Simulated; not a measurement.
**SnOs2: one candidate structure**

Where does SnOs2 go from the start given, AlB2 type (P6/mmm, No. 191)?

Computed with an electronic-structure code (DFT PBE, scalar-relativistic, plane waves, PAW, unless a step's input says otherwise).

1 further run of the same task is left out (it didn't finish).

## 1. Starting point

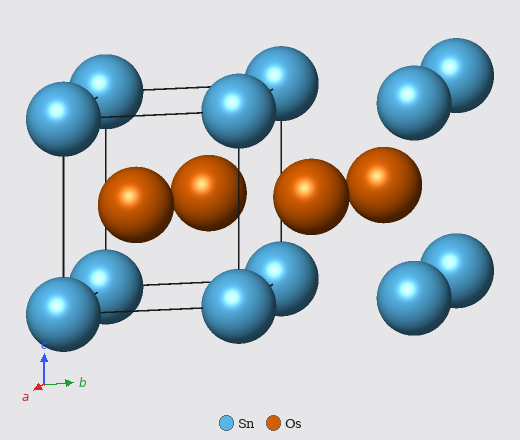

The starting structure, seen slightly off an axis (tin blue, osmium orange). 1×2×1 cells are drawn. Atoms on the faces are drawn again on the opposite ones.

Structure file:

```cif
data_structure
_symmetry_space_group_name_H-M 'P6/mmm'
_symmetry_Int_Tables_number 191
_cell_length_a 3.7442
_cell_length_b 3.7442
_cell_length_c 4.0427
_cell_angle_alpha 90.000
_cell_angle_beta 90.000
_cell_angle_gamma 120.000
_cell_volume 49.08
loop_
_atom_site_label
_atom_site_type_symbol
_atom_site_symmetry_multiplicity
_atom_site_Wyckoff_symbol
_atom_site_fract_x
_atom_site_fract_y
_atom_site_fract_z
_atom_site_occupancy
Sn1 Sn 1 a 0.00000 0.00000 0.00000 1
Os1 Os 2 d 0.33333 0.66667 0.50000 1
```

## 2. Quick check of gap, pressure and forces

input.yaml reads:

```yaml
crystal:
  lattice:
    - [3.7441883474, 0.0, 0.0]
    - [-1.8720941737, 3.2425622255, 0.0]
    - [0.0, 0.0, 4.0427282821]
  atoms:
    - { symbol: Sn, position: [0.0, 0.0, 0.0] }
    - { symbol: Os, position: [0.3333333333, 0.6666666667, 0.5] }
    - { symbol: Os, position: [0.6666666667, 0.3333333333, 0.5] }
basis:
  ecutwfc: 420
kpoints:
  mp_grid: { grid: [6, 6, 4] }
hamiltonian:
  xc: pbe
scf:
  occupations: { method: gaussian, width: 0.1 }
  lower_state_search: "off"
output:
  forces: true
  stress: true
  eigenvalues: true
```

Command:

```
dft run input.yaml --threads 1 --pin off --max-ram 2560MiB --backend cpu --events-out ev --progress --plain --runs-dir out
```

Standard output (excerpt; [...] marks lines left out):

```text
Warning: RAYON_NUM_THREADS=1 ignored (pool sized by the plan → 1); use --threads N
[...]
Pseudopotentials: kind: paw
Pseudopotential: Sn, paw, valence charge 14, recommended cutoff 420 eV (normal), Sn.paw
Pseudopotential: Os, paw, valence charge 16, recommended cutoff 420 eV (normal), Os.paw
Functional definition: PBE
[...]
Crystal: 3 atoms, lattice volume = 49.082 Å³
Basis set: ecut = 420 eV, 973 PW (Γ), exchange–correlation on 54×54×60 points (8 copies of the dense FFT grid, shifted against one another)
Bands: 28, of which v1, the nominal top of the filled ones, is band 23 counted from 1 (22 counted from 0)
Symmetry: 24 space group operations
Space group: P6/mmm (ITA 191), of the structure as read, at distance tolerance 3.7e-5 Å
[...]
SCF iter   7: F=-28787.251151 eV  HF=-28787.251151 eV  |F-HF|=2.31e-9  |Δ(HF+E_count)|=   3.38e-8  Δρ=7.95e-6  dr2=2.01e-8  ethr=2.17e-10  ⟨swp⟩=7.6  Hψ=2401  notcnv=0
[...]
SCF converged after 7 iterations
Free energy (F): -28787.251151 eV
[...]
E sigma→0 (E₀):  -28787.243771 eV
Entropy (-TS):   -0.014759 eV (-4.920 meV/atom)
Fermi energy:    21.513633 eV
[...]
--- Forces (eV/Å), atoms counted from 1 ---
  atom   1  Sn    -0.00000000     0.00000000     0.00000000
  atom   2  Os     0.00000000     0.00000000     0.00000000
  atom   3  Os     0.00000000    -0.00000000    -0.00000000
[...]
--- Stress (GPa, compression-positive) ---
      111.031936       0.000000      -0.000000
        0.000000     111.031936       0.000000
       -0.000000       0.000000      15.236940
  P = ⅓ Tr σ = 79.1003 GPa (791.003 kbar)
--- Band table (eV; the first three rows and the last of 21) ---
[...]
```

It took 2.1 s on 1 thread of Arm Neoverse V1, shared host; peak memory 0.31 GiB.

Read-out: pressure 79.1 GPa, largest force 0.00 eV/Å, gap on this mesh none (metal). With stress or forces this large, a rough relaxation on a coarse mesh goes ahead of the careful one.

(Continued in part 2 of 4.)
